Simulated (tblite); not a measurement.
Geometry relaxation of C$_{5}$H$_{11}$NO$_{2}$Si

The run: geometry relaxation of C$_{5}$H$_{11}$NO$_{2}$Si, SMILES C[SiH2]CCC(=O)C(N)=O. Method and program: GFN2-xTB geometry optimisation, gas phase (tblite 0.8.0).

It belongs to a series of runs on one base structure; here: H on C replaced by CONH2.

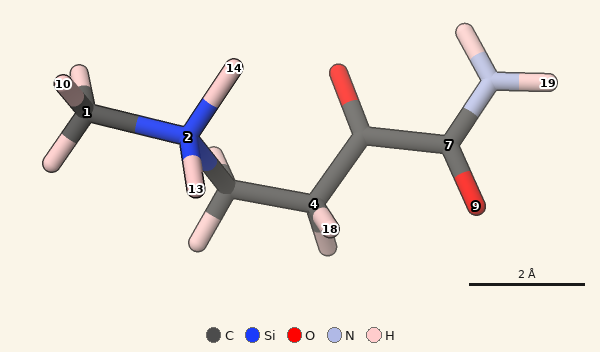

**Figure 1.** The input geometry (stick view, seen at a tilt; atoms are numbered from 1 in the order of the input).

Key numbers

```csv
quantity,value
outcome,converged
total energy,−791.2358 eV
hardware,"1 CPU thread, shared host"
wall time,1.4 s
peak memory,0.18 GiB
```

The input
```
{"job": {"kind": "relax", "xc": "GFN2-xTB", "basis": "xTB"}, "charge": 0, "multiplicity": 1}
C     -3.520400     0.042300    -0.721600
Si    -1.870500     0.628700    -0.166900
C     -0.791300    -0.812500     0.437800
C      0.647400    -0.454100     0.784900
C      1.535200    -0.256000    -0.409700
O      1.216000    -0.504000    -1.579200
C      2.946800     0.278400    -0.136400
N      3.715800     0.479800    -1.244700
O      3.336000     0.488600     1.004500
H     -4.152100     0.884700    -1.044100
H     -3.443700    -0.653500    -1.561500
H     -4.066200    -0.471000     0.087000
H     -2.024900     1.584600     0.975500
H     -1.171000     1.348000    -1.254500
H     -1.289100    -1.215700     1.327700
H     -0.821300    -1.595600    -0.315400
H      1.080700    -1.291100     1.364700
H      0.683900     0.431800     1.419400
H      4.652500     0.825900    -1.151700
H      3.330900     0.271200    -2.159200
```

The first line tells a small driver script what to run in tblite; the rest is the geometry in Å.

Launched with:
```bash
OMP_NUM_THREADS=1 python <driver script> task.json out
```

The program's output
```
step      E/eV     max force
  0    -791.06992    2.017
  1    -791.14066    2.335
  2    -791.18046    0.408
  3    -791.18791    0.275
  4    -791.19702    0.292
  5    -791.20331    0.273
  6    -791.20755    0.237
  7    -791.21071    0.159
  8    -791.21364    0.155
  9    -791.21695    0.169
 10    -791.21943    0.148
 11    -791.22116    0.078
 12    -791.22205    0.071
 13    -791.22279    0.067
 14    -791.22350    0.065
 15    -791.22405    0.058
 16    -791.22446    0.050
 17    -791.22488    0.065
 18    -791.22535    0.062
 19    -791.22581    0.056
 20    -791.22626    0.049
 21    -791.22673    0.053
 22    -791.22726    0.071
 23    -791.22780    0.061
 24    -791.22832    0.052
 25    -791.22884    0.054
 26    -791.22940    0.057
 27    -791.22988    0.041
 28    -791.23017    0.037
 29    -791.23035    0.030
 30    -791.23051    0.029
 31    -791.23070    0.035
 32    -791.23093    0.036
 33    -791.23117    0.039
 34    -791.23138    0.032
 35    -791.23155    0.026
 36    -791.23167    0.025
 37    -791.23177    0.025
 38    -791.23188    0.025
 39    -791.23202    0.030
 40    -791.23219    0.034
 41    -791.23237    0.033
 42    -791.23250    0.024
 43    -791.23259    0.024
 44    -791.23267    0.023
 45    -791.23275    0.027
 46    -791.23286    0.026
 47    -791.23296    0.022
 48    -791.23305    0.023
 49    -791.23312    0.022
 50    -791.23319    0.018
 51    -791.23325    0.021
 52    -791.23329    0.016
 53    -791.23333    0.013
 54    -791.23335    0.011
 55    -791.23338    0.013
 56    -791.23341    0.019
 57    -791.23346    0.020
 58    -791.23351    0.017
 59    -791.23354    0.014
 60    -791.23357    0.012
 61    -791.23360    0.012
 62    -791.23363    0.016
 63    -791.23368    0.018
 64    -791.23372    0.019
 65    -791.23377    0.018
 66    -791.23380    0.012
 67    -791.23384    0.016
 68    -791.23388    0.017
 69    -791.23393    0.023
 70    -791.23397    0.021
 71    -791.23401    0.013
 72    -791.23403    0.015
 73    -791.23406    0.015
 74    -791.23409    0.015
 75    -791.23411    0.013
 76    -791.23414    0.010
 77    -791.23416    0.011
 78    -791.23418    0.015
 79    -791.23422    0.019
 80    -791.23426    0.018
 81    -791.23430    0.018
 82    -791.23436    0.019
 83    -791.23446    0.022
 84    -791.23459    0.029
 85    -791.23471    0.024
 86    -791.23480    0.026
 87    -791.23486    0.019
 88    -791.23494    0.020
 89    -791.23500    0.020
 90    -791.23505    0.018
 91    -791.23508    0.021
 92    -791.23512    0.012
 93    -791.23516    0.015
 94    -791.23520    0.011
 95    -791.23522    0.012
 96    -791.23525    0.026
 97    -791.23528    0.019
 98    -791.23533    0.022
 99    -791.23538    0.015
100    -791.23540    0.010
101    -791.23542    0.014
102    -791.23546    0.018
103    -791.23552    0.026
104    -791.23560    0.024
105    -791.23566    0.017
106    -791.23570    0.012
107    -791.23572    0.013
108    -791.23574    0.018
109    -791.23577    0.016
110    -791.23580    0.010
```

Trajectory as extended XYZ (Å, eV, eV/Å), 5 of the 111 frames kept, from step=0 to step=110
```
20
Properties=species:S:1:pos:R:3:forces:R:3 step=0 energy=-791.06992
C    -3.5204    0.0423   -0.7216   -1.5930  -0.4380  -0.2910
Si   -1.8705    0.6287   -0.1669    1.4280   1.1640   0.4090
C    -0.7913   -0.8125    0.4378   -0.3920  -0.0070   0.1020
C     0.6474   -0.4541    0.7849    0.0610  -0.3940  -0.1160
C     1.5352   -0.2560   -0.4097   -0.4970  -0.2740  -1.9360
O     1.2160   -0.5040   -1.5792    0.3550   0.3420   1.8260
C     2.9468    0.2784   -0.1364    0.7030   0.2110   0.4910
N     3.7158    0.4798   -1.2447   -0.9700  -0.3080   0.4250
O     3.3360    0.4886    1.0045   -0.1900  -0.0810  -0.7450
H    -4.1521    0.8847   -1.0441    0.2580  -0.3850   0.1010
H    -3.4437   -0.6535   -1.5615   -0.0880   0.1330   0.1600
H    -4.0662   -0.4710    0.0870    0.1920   0.1720  -0.3710
H    -2.0249    1.5846    0.9755    0.0330  -0.2380  -0.2670
H    -1.1710    1.3480   -1.2545   -0.1210  -0.0980   0.1340
H    -1.2891   -1.2157    1.3277    0.2310  -0.0650  -0.0450
H    -0.8213   -1.5956   -0.3154    0.2050  -0.1460  -0.0280
H     1.0807   -1.2911    1.3647    0.1060   0.3460  -0.1430
H     0.6839    0.4318    1.4194    0.1580  -0.0010  -0.0240
H     4.6525    0.8259   -1.1517    0.0640   0.0220   0.0320
H     3.3309    0.2712   -2.1592    0.0580   0.0460   0.2870
20
Properties=species:S:1:pos:R:3:forces:R:3 step=28 energy=-791.23017
C    -3.5058    0.0383   -0.7239   -0.0050   0.0000  -0.0060
Si   -1.7983    0.6585   -0.1830   -0.0110   0.0150  -0.0060
C    -0.7921   -0.8368    0.4352   -0.0060   0.0000  -0.0010
C     0.6416   -0.4644    0.7781    0.0030  -0.0030   0.0100
C     1.4918   -0.2165   -0.4222    0.0010   0.0270   0.0250
O     1.1574   -0.3841   -1.5726   -0.0020   0.0080   0.0290
C     2.9133    0.2836   -0.0963   -0.0090  -0.0210  -0.0190
N     3.6423    0.4470   -1.2118    0.0030   0.0020   0.0020
O     3.3003    0.4957    1.0324   -0.0240  -0.0040  -0.0200
H    -4.1319    0.8657   -1.0411   -0.0110  -0.0050  -0.0090
H    -3.4259   -0.6543   -1.5565   -0.0190   0.0010  -0.0100
H    -4.0221   -0.4742    0.0826    0.0010   0.0030   0.0020
H    -1.9332    1.5984    0.9428    0.0040   0.0070  -0.0080
H    -1.1246    1.3405   -1.2905   -0.0010  -0.0010  -0.0040
H    -1.2678   -1.2609    1.3201    0.0000  -0.0040   0.0130
H    -0.7805   -1.6207   -0.3226    0.0210  -0.0130  -0.0010
H     1.1430   -1.2552    1.3476    0.0070  -0.0110   0.0010
H     0.6882    0.4293    1.4056    0.0230  -0.0130   0.0120
H     4.5898    0.7806   -1.1680    0.0110  -0.0030  -0.0170
H     3.2093    0.2403   -2.0991    0.0150   0.0140   0.0060
20
Properties=species:S:1:pos:R:3:forces:R:3 step=55 energy=-791.23338
C    -3.5057    0.0361   -0.7313   -0.0030  -0.0040   0.0020
Si   -1.7885    0.6482   -0.2068    0.0010  -0.0100  -0.0020
C    -0.7879   -0.8390    0.4490    0.0040   0.0020  -0.0010
C     0.6484   -0.4759    0.7964   -0.0050   0.0010   0.0030
C     1.4813   -0.1792   -0.4051   -0.0120   0.0060   0.0010
O     1.1198   -0.2934   -1.5538    0.0060   0.0010  -0.0060
C     2.9150    0.2902   -0.0927   -0.0050  -0.0120   0.0020
N     3.6374    0.4419   -1.2145   -0.0030   0.0000   0.0030
O     3.3153    0.4879    1.0337    0.0010  -0.0040  -0.0010
H    -4.1287    0.8685   -1.0426    0.0010  -0.0060  -0.0010
H    -3.4435   -0.6570   -1.5652   -0.0010   0.0010   0.0020
H    -4.0183   -0.4709    0.0810    0.0000   0.0000   0.0030
H    -1.9178    1.6155    0.8965    0.0080   0.0040   0.0000
H    -1.1268    1.3036   -1.3362    0.0050   0.0020   0.0010
H    -1.2715   -1.2478    1.3378    0.0050   0.0080  -0.0060
H    -0.7717   -1.6358   -0.2960   -0.0050   0.0020   0.0040
H     1.1563   -1.2904    1.3265   -0.0050  -0.0030  -0.0010
H     0.7030    0.3895    1.4614    0.0030   0.0040  -0.0030
H     4.5925    0.7552   -1.1829   -0.0040   0.0020   0.0030
H     3.1861    0.2636   -2.0986    0.0070   0.0070  -0.0030
20
Properties=species:S:1:pos:R:3:forces:R:3 step=82 energy=-791.23436
C    -3.5048    0.0272   -0.7208   -0.0170  -0.0060  -0.0020
Si   -1.7838    0.6529   -0.2280    0.0010  -0.0120  -0.0040
C    -0.7931   -0.8308    0.4497    0.0040   0.0060   0.0050
C     0.6469   -0.4783    0.7898   -0.0050  -0.0050   0.0010
C     1.4781   -0.1752   -0.4114   -0.0040   0.0030   0.0120
O     1.1123   -0.2604   -1.5611    0.0010  -0.0040   0.0100
C     2.9182    0.2650   -0.0900    0.0040   0.0020   0.0080
N     3.6379    0.4636   -1.2060    0.0030  -0.0040   0.0020
O     3.3270    0.4089    1.0417    0.0050  -0.0050   0.0030
H    -4.1363    0.8490   -1.0413   -0.0040   0.0120  -0.0020
H    -3.4505   -0.6819   -1.5414    0.0050  -0.0070  -0.0070
H    -4.0046   -0.4664    0.1070   -0.0080  -0.0030   0.0130
H    -1.8988    1.6441    0.8557    0.0060  -0.0010   0.0030
H    -1.1342    1.2849   -1.3765    0.0070   0.0020  -0.0060
H    -1.2766   -1.2160    1.3491   -0.0060  -0.0020  -0.0140
H    -0.7888   -1.6430   -0.2794   -0.0020   0.0170   0.0080
H     1.1496   -1.2996    1.3141    0.0110   0.0070  -0.0070
H     0.7097    0.3828    1.4606   -0.0040  -0.0060  -0.0120
H     4.5977    0.7599   -1.1574    0.0010   0.0040  -0.0120
H     3.1888    0.3239   -2.0979    0.0010   0.0020  -0.0010
20
Properties=species:S:1:pos:R:3:forces:R:3 step=110 energy=-791.23580
C    -3.5239    0.0176   -0.6936    0.0000   0.0020  -0.0030
Si   -1.7811    0.6437   -0.2787   -0.0040  -0.0040   0.0020
C    -0.7903   -0.8247    0.4313    0.0000  -0.0020   0.0020
C     0.6441   -0.4683    0.7909   -0.0010   0.0010  -0.0020
C     1.4889   -0.1680   -0.4008   -0.0020   0.0050  -0.0010
O     1.1176   -0.2057   -1.5514    0.0090  -0.0020   0.0030
C     2.9465    0.2089   -0.0736   -0.0020   0.0010   0.0000
N     3.6398    0.5051   -1.1847   -0.0010   0.0010  -0.0020
O     3.3860    0.2325    1.0554   -0.0040   0.0010   0.0020
H    -4.1513    0.8331   -1.0385   -0.0040  -0.0010   0.0070
H    -3.5000   -0.7307   -1.4806    0.0000  -0.0030   0.0060
H    -4.0086   -0.4277    0.1705    0.0010   0.0060  -0.0060
H    -1.8534    1.6739    0.7724    0.0000   0.0020   0.0010
H    -1.1668    1.2288   -1.4705    0.0040  -0.0050   0.0000
H    -1.2889   -1.2026    1.3253    0.0010   0.0000   0.0030
H    -0.7744   -1.6438   -0.2891    0.0070   0.0030  -0.0010
H     1.1434   -1.2799    1.3324    0.0040  -0.0020  -0.0080
H     0.6932    0.4010    1.4524   -0.0090   0.0000  -0.0020
H     4.6068    0.7775   -1.1394   -0.0030  -0.0090   0.0000
H     3.1671    0.4402   -2.0732    0.0050   0.0050  -0.0020
```

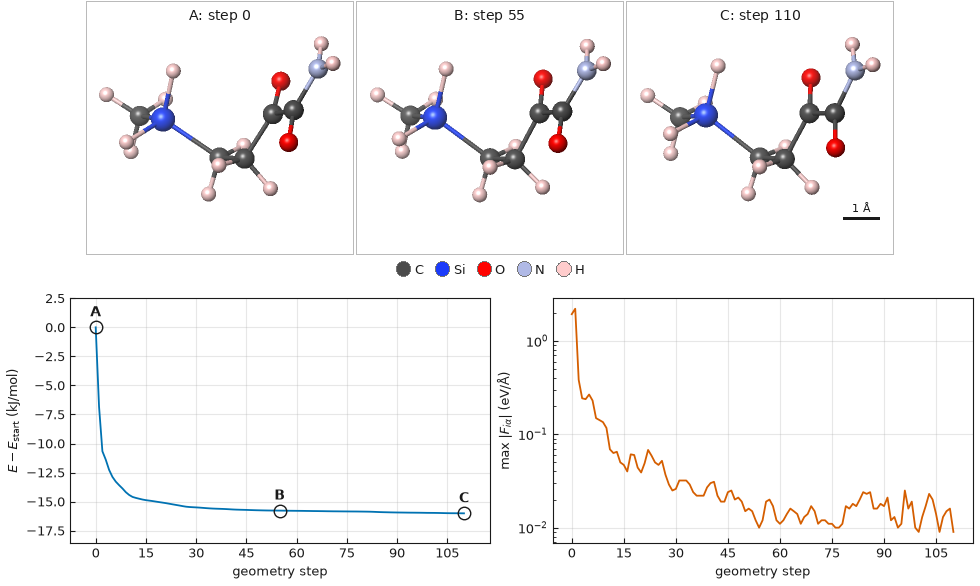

**Figure 2.** Frames of the relaxation (ball-and-stick view, seen at a tilt) above the curves, on which the letters mark them (steps are counted from 0).

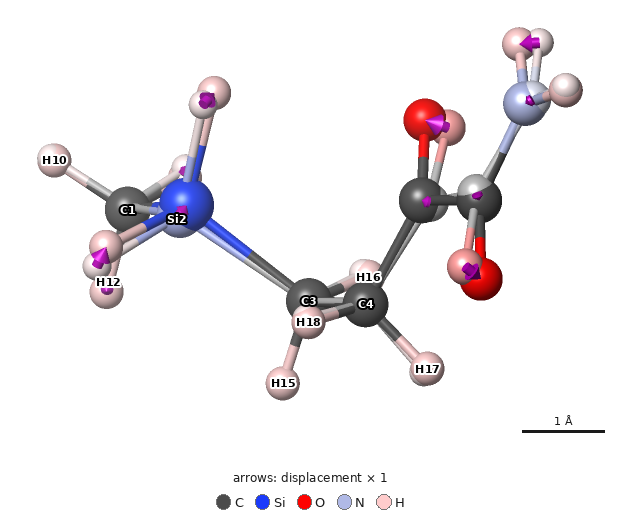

**Figure 3.** Start (faint) and end (solid) with the displacements as pink arrows, at true length (ball-and-stick view, seen at a tilt). The two geometries are laid on each other by the best rigid fit. O6 moves most after the best rigid fit: 0.31 Å. By element the largest moves are O 0.31 Å, H 0.28 Å, Si 0.14 Å, C 0.10 Å, N 0.10 Å. Among the contacts that change: C1–Si2 1.837 → 1.898 Å, C5–O6 1.237 → 1.210 Å, Si2–H13 1.498 → 1.474 Å, C7–N8 1.364 → 1.343 Å. Among the angles that change: C3–C4–H17 108.1° → 111.9°, C5–C7–N8 115.2° → 111.5°, C1–Si2–C3 111.4° → 107.7°. Over 110 geometry steps the energy falls by 16.0 kJ/mol. The largest force component goes from 1.9 to 0.009 eV/Å. (Atoms are counted from 1 in the order of the input.)

Hardware: one thread of Arm Neoverse N1. The machine was shared with other jobs.
